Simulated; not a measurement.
# Single-point calculation, with input and output: CdAg$_{4}$ (part 1 of 2)

System: CdAg$_{4}$ (slab, 5 atoms in the cell).
Method: DFT, r2SCAN, plane waves, PAW, no spin polarisation.

Figures and captions count atoms from 1; the log counts them from 0 in places.

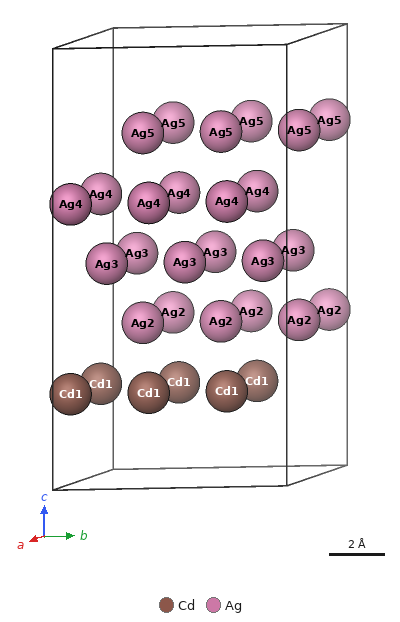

**Figure 1.** The input geometry (spheres-only view of the 2 × 3 repeat of the cell, with the vacuum cut short, seen slightly off an axis; atoms are numbered from 1 in the order of the input).

Key numbers

```csv
quantity,value
outcome,converged
electrons treated,96
free energy,−38683.3456 eV
Fermi energy,5.805 eV
largest force (length of the vector),0.471 eV/Å
hardware,"2 threads of Intel Xeon (Sapphire Rapids), 64 GiB of memory available, shared host"
wall time,40 s (CPU time 78 s)
peak memory,1.1 GiB
```

Notes

Settings chosen away from the usual ones: scf.n_extra_bands = 32. The program warns: the exchange-correlation potential is rough where the density is thin.

Input
```yaml
crystal:
  lattice:
    - [2.9018134488, 0.0, 0.0]
    - [-1.4509067244, 2.5130441637, 0.0]
    - [0.0, 0.0, 25.4773]
  atoms:
    - { symbol: Cd, position: [0.8333333333, 0.1666666667, 0.3149550568] }
    - { symbol: Ag, position: [0.1666666667, 0.8333333333, 0.4077154922] }
    - { symbol: Ag, position: [0.5, 0.5, 0.4999999986] }
    - { symbol: Ag, position: [0.8333333333, 0.1666666667, 0.5922845088] }
    - { symbol: Ag, position: [0.1666666667, 0.8333333333, 0.6850449436] }
kpoints:
  mp_grid: { grid: [16, 16, 1] }
scf:
  occupations: { method: fermi_dirac, width: 0.05 }
  n_extra_bands: 32
hamiltonian:
  xc: r2scan
  pseudopotentials: { kind: paw }
output:
  forces: true
  stress: true
  eigenvalues: true
  write_density: true
  write_potential: true
  elf: true
  volumetric_format: npy
efield:
  axis: 3
  amplitude: 0
  dipole_correction: true
```

Launched with:
```bash
dft run input.yaml --threads 2 --pin off --max-ram 4096MiB --backend cpu --events-out ev --progress --plain --runs-dir out
```

Log
```
scf.n_extra_bands = 32 over 48 filled bands (N_el = 96.0): the run solves 80 bands
Engine: dft, x86_64-unknown-linux-gnu
Pseudopotentials: kind: paw
Pseudopotential: Cd, paw, valence charge 20, recommended cutoff 500 eV (meta_gga), Cd.paw
Pseudopotential: Ag, paw, valence charge 19, recommended cutoff 500 eV (meta_gga), Ag.paw
Functional definition: r2SCAN
  parameter k0 = 0.174
  parameter k1 = 0.065
  parameter a1 = 4.9479
  exchange = r2scan_x(k0 = k0, k1 = k1, a1 = a1)
  correlation = r2scan_c
Crystal: 5 atoms, lattice volume = 185.790 Å³
Basis set: ecut = 500 eV, 4653 PW (Γ), exchange–correlation on 96×96×768 points (64 copies of the dense FFT grid, shifted against one another)
Bands: 80, of which v1, the nominal top of the filled ones, is band 48 counted from 1 (47 counted from 0)
Symmetry: 6 space group operations
Space group: P3m1 (ITA 156), of the structure as read, at distance tolerance 5.7e-5 Å
k-points: 30 of 256 (time reversal used)
Non-local potential: Cd, projectors of the file, l = 0: 3, l = 1: 2, l = 2: 2, l = 3: 1
Non-local potential: Ag, projectors of the file, l = 0: 3, l = 1: 2, l = 2: 2, l = 3: 1
PAW form: soft (Blöchl's): semilocal exchange-correlation on the pseudo side does not see the compensation charge
PAW frozen core: Cd, regenerated for the run's functional (the file was generated under x = pbe(κ = 0.804, μ = 0.2195149727645171), c = pbe(β = 0.06672455060314922))
PAW frozen core: Ag, regenerated for the run's functional (the file was generated under x = pbe(κ = 0.804, μ = 0.2195149727645171), c = pbe(β = 0.06672455060314922))
PAW one-centre angular grid: Cd, 590 points (default); XC on 160 Gauss nodes
PAW one-centre angular grid: Ag, 590 points (default); XC on 160 Gauss nodes
Initial density: superposition of atomic densities (neutral atoms: chi_scale 0, normalization atom), corrected by the library's trained network
Initial wavefunctions: pseudopotential atomic-orbital guess
Functional: x = r2scan, c = r2scan; τ floored in thin density (d = 2e-4 eV/Å³)
SCF iter   1: F=—  HF=-38683.376080 eV  |F-HF|=—  |Δ(HF+E_count)|=         —  Δρ=7.35e-3  dr2=4.33e-1  dr2_τ=9.02e-3  ethr=1.77e-3  p=-0.017 e·Å  D=-1.68e-2 V/Å  ΔV_dip=0.43 eV  dr2_dipole=2.69e-1  V_vac-E_F(+/−)=4.64/4.21 eV  ⟨swp⟩=6.5  Hψ=10664  notcnv=0  defer=594
efield: sawtooth ramp at fractional position 0.9500 (placed from the atoms, in the widest stretch of the axis that holds none; the zero of the levels goes with the place), width 0.1000; the density the first Hamiltonian is built on has a dipole p = -0.017 e·Å; the dipole correction subtracts the counter field D = -1.68e-2 V/Å, which shifts the + side's vacuum level by +0.43 eV against the − side's; the planar-averaged density in the ramp window peaks in size at 6.8e-5 e/Å³
preconditioner: auto → LDOS  [metal: Δε(μ)=0.100 eV  Ē_g=16.917 eV  σ=0.050 eV  W_gap=0.41  n_scr=18 (ndim 8)  ℏωp=20.4 eV  f_vac=0.501  D(μ)=1.15/eV (n_scr^D=8)  β→1.0]
SCF iter   2: F=—  HF=-38683.384269 eV  |F-HF|=—  |Δ(HF+E_count)|=   8.19e-3  Δρ=9.29e-3  dr2=1.65e-1  dr2_τ=6.03e-3  ethr=4.51e-4  p=0.007 e·Å  D=7.16e-3 V/Å  ΔV_dip=-0.18 eV  dr2_dipole=2.48e-2  V_vac-E_F(+/−)=4.18/4.36 eV  ⟨swp⟩=2.5  Hψ=3704  notcnv=0  defer=736
SCF iter   3: F=—  HF=-38683.345585 eV  |F-HF|=—  |Δ(HF+E_count)|=   3.87e-2  Δρ=8.95e-4  dr2=3.05e-3  dr2_τ=4.45e-4  ethr=1.71e-4  p=-0.002 e·Å  D=-1.76e-3 V/Å  ΔV_dip=0.04 eV  dr2_dipole=1.93e-4  V_vac-E_F(+/−)=4.35/4.31 eV  ⟨swp⟩=2.3  Hψ=2784  notcnv=0  defer=736
SCF iter   4: F=—  HF=-38683.345513 eV  |F-HF|=—  |Δ(HF+E_count)|=   7.19e-5  Δρ=3.17e-4  dr2=3.82e-4  dr2_τ=1.09e-5  ethr=3.18e-6  p=-0.002 e·Å  D=-1.86e-3 V/Å  ΔV_dip=0.05 eV  dr2_dipole=4.36e-5  V_vac-E_F(+/−)=4.36/4.31 eV  ⟨swp⟩=2.6  Hψ=3416  notcnv=0  defer=736
SCF iter   5: F=—  HF=-38683.345591 eV  |F-HF|=—  |Δ(HF+E_count)|=   7.75e-5  Δρ=1.53e-4  dr2=6.66e-5  dr2_τ=2.15e-6  ethr=3.98e-7  p=-0.002 e·Å  D=-2.16e-3 V/Å  ΔV_dip=0.06 eV  dr2_dipole=5.23e-6  V_vac-E_F(+/−)=4.36/4.31 eV  ⟨swp⟩=2.0  Hψ=2677  notcnv=0  defer=736
SCF iter   6: F=—  HF=-38683.345625 eV  |F-HF|=—  |Δ(HF+E_count)|=   3.45e-5  Δρ=4.23e-5  dr2=5.20e-6  dr2_τ=2.22e-7  ethr=6.94e-8  p=-0.002 e·Å  D=-2.34e-3 V/Å  ΔV_dip=0.06 eV  dr2_dipole=1.33e-6  V_vac-E_F(+/−)=4.37/4.31 eV  ⟨swp⟩=2.0  Hψ=3063  notcnv=0  defer=736
SCF iter   7: F=—  HF=-38683.345628 eV  |F-HF|=—  |Δ(HF+E_count)|=   2.35e-6  Δρ=1.45e-5  dr2=3.29e-7  dr2_τ=1.91e-8  ethr=5.42e-9  p=-0.003 e·Å  D=-2.45e-3 V/Å  ΔV_dip=0.06 eV  dr2_dipole=2.10e-9  V_vac-E_F(+/−)=4.37/4.30 eV  ⟨swp⟩=2.0  Hψ=2361  notcnv=0  defer=736
iter 8 met the thresholds in force, and the SCF goes on: an eigenvalue changes by 10.07 meV, over its tolerance of 10.00 meV (output.eigenvalues, Limitations)
SCF iter   8: F=-38683.345628 eV  HF=-38683.345628 eV  |F-HF|=7.46e-8  |Δ(HF+E_count)|=   5.50e-7  Δρ=5.97e-6  dr2=5.64e-8  dr2_τ=2.88e-9  ethr=1.04e-10  p=-0.003 e·Å  D=-2.46e-3 V/Å  ΔV_dip=0.06 eV  dr2_dipole=9.63e-10  V_vac-E_F(+/−)=4.37/4.30 eV  ⟨swp⟩=22.5  Hψ=22716  notcnv=0
SCF iter   9: F=-38683.345628 eV  HF=-38683.345628 eV  |F-HF|=3.47e-9  |Δ(HF+E_count)|=   1.10e-7  Δρ=1.54e-6  dr2=1.09e-8  dr2_τ=2.30e-10  ethr=5.87e-11  p=-0.003 e·Å  D=-2.46e-3 V/Å  ΔV_dip=0.06 eV  dr2_dipole=5.69e-9  V_vac-E_F(+/−)=4.37/4.30 eV  ⟨swp⟩=10.7  Hψ=14839  notcnv=0
SCF 1 converged in 9 iterations: F = -38683.345628 eV  dr2 = 1.09e-8
  greatest PAW one-centre occupation: 1.001 electrons in one spin orbital (limit 2), on the Cd atom at site 0 (counted from 0), in its partial waves of l = 0
```

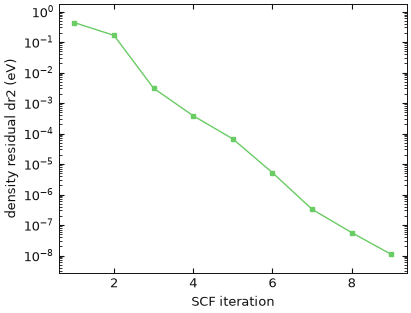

**Figure 2.** Convergence of the self-consistent field: density residual dr2 against the SCF iteration. The residual falls at every step.

```
WARN: The output density's exchange-correlation potential varies sharply where the density is thin. Do not read a vacuum level from v_tot or v_xc, or from such a field of the output density. On a cell that repeats whose density bears no net charge and no dipole along the vacuum's axis use v_es (v_loc + v_h of the components); under efield.dipole_correction with no amplitude use v_es + v_field, which holds any external_charges[].barrier, or the levels of the report's work_function block, which leave it out; under a non-zero efield.amplitude the vacuum is tilted and has no level; on a cell that repeats and bears such a dipole with no correction it is tilted too, and efield.dipole_correction with no amplitude gives each side of its ramp a level where efield: is served; in a cell that repeats whose density bears a net charge (total_charge, or a fill off its count) it is curved and has none; of a slab under crystal.periodic whose density bears no net charge use v_es, which has a level on each side, short of where the two are joined; of another it falls or rises all the way out and has none; of a slab beside external_charges read slab_vacuum_level instead, which it has where they leave it neutral. The grid or the basis barely resolves most such structure, and the values can differ between equally converged runs; as a rule a tighter scf.convergence.dr2_threshold does not remove it. Where the density itself ripples (under the LDA too) a higher basis.ecutwfc lessens it. The files hold the spikes' plane waves up to the density's cutoff. Files: v_tot_of_output_density and the like, and their columns of v_z.tsv (output.write_potential); v_xc_of_output_density and the like, and their columns of v_comp_z.tsv (output.write_potential_components). Measured: with its Gaussian average of σ = 0.25 Å subtracted twice, the exchange-correlation potential is over 0.1 eV at 2621 of the grid points where the equally averaged density (valence and model cores) is under 1e-3 e/Å³, and 1.14 eV at the most among them, at an averaged density of 1.6e-8 e/Å³. The input density's (outcome.potential() and, of a run that writes arrays, v_tot and v_xc) is over 0.1 eV, so measured, at 297 points of its own thin density, 0.346 eV at the most. See output.write_potential in the manual, Limitations
SCF converged after 9 iterations
an eigenvalue changed by more than its tolerance at an iteration that met the thresholds in force, so the SCF went on 1 time: the last check found none over its tolerance
Free energy (F): -38683.345628 eV
Harris-Foulkes:  -38683.345628 eV  (|F-HF|=3.47e-9)
Internal energy: -38683.334855 eV  (E = F + TS)
E sigma→0 (E₀):  -38683.340242 eV
Entropy (-TS):   -0.010773 eV (-2.155 meV/atom)
Fermi energy:    5.804584 eV
Dipole field:    D = -0.002569 V/Å  (p = -0.002638 e·Å, saw-weighted, corrected)
Work function:   Φ+ = 4.3681 eV   Φ− = 4.3027 eV
Levels:          The Fermi level and band energies are counted from a zero that moves with the ramp; work functions are not
--- Per-component energies (eV) ---
  E_band       = -2481.361218
  E_kinetic    = 2618.668763
  E_local      = -154284.059148  (includes V_loc(G=0)·N_el)
  E_nonlocal   = 357.895473
  E_hartree    = 76149.707880
  E_xc         = -882.483226
  E_vxc        = -1298.862745  (∫ρ·V_xc dr)
  E_paw        = -19794.077092  (= ΣΔE_a)
  E_vpaw       = -2268.040542  (= ΣTr[D̂ρ^β])
  E_aug_tail   = 0.000258  (compensation charges beyond the density's cutoff)
  E_vtau       = 93.635874  (kinetic-family band-sum trace: ∫τ·v_τ [+ j·A + Jᵃ·Aᵃ] dr)
  E_efield     = 0.000003  (sawtooth field / dipole correction)
  E_vefield    = -0.012104  (∫n·V_field dr)
  E_ewald      = 57153.614245
  E_core_change = -2.602014  (= ΣΔE_core)
  E_smearing   = -0.010773  (= −TS)
  E_closure    = 0.000000  (closes the sum)
  Σ components = -38683.345628   (vs F -38683.345628, Δ=0.00e0)
--- Forces (eV/Å), atoms counted from 1 ---
  atom   1  Cd    -0.00000000    -0.00000000    -0.47091653
  atom   2  Ag     0.00000000     0.00000000     0.43830353
  atom   3  Ag     0.00000000    -0.00000000     0.05633725
  atom   4  Ag     0.00000000    -0.00000000     0.02436672
  atom   5  Ag    -0.00000000    -0.00000000    -0.04816621
  max |Σ_I F_I| component: 7.52e-5 eV/Å
--- Stress (GPa, compression-positive) ---
        0.584138      -0.000000      -0.000000
       -0.000000       0.584138      -0.000000
       -0.000000      -0.000000       0.879450
  P = ⅓ Tr σ = 0.6826 GPa (6.826 kbar)
--- Band table (eV; the first three rows and the last of 30) ---
  k-point 0: bands = ["-100.0840", "-89.0371", "-88.7971", "-88.7826", "-88.5891", "-60.2166", "-60.1762", "-60.1762", "-51.6820", "-51.5784", "-51.5784", "-51.4614", "-51.3761", "-51.3499", "-51.3499", "-51.3285", "-51.3285", "-51.1909", "-51.1511", "-51.1511", "-4.4239", "-3.7340", "-3.7340", "-2.9990", "-2.9990", "-2.4670", "-1.4693", "-0.8002", "-0.5230", "-0.5184", "0.6474", "0.6474", "0.7091", "0.7959", "0.7959", "0.8299", "0.8299", "0.9913", "1.0769", "1.0769", "1.6130", "1.6130", "1.7924", "1.7924", "2.1084", "2.1084", "2.4543", "2.4543", "2.4611", "4.2993", "5.7731", "9.5328", "10.1682", "10.5159", "11.8402", "12.0821", "14.2754", "14.3886", "17.0574", "17.4514", "20.1920", "20.8000", "21.1200", "21.8279", "22.1322", "22.5699", "23.0924", "23.7082", "23.7082", "24.2420", "24.4172", "24.7419", "24.7419", "25.2286", "25.2286", "25.9090", "25.9090", "26.4244", "26.4244", "27.2984"]
```
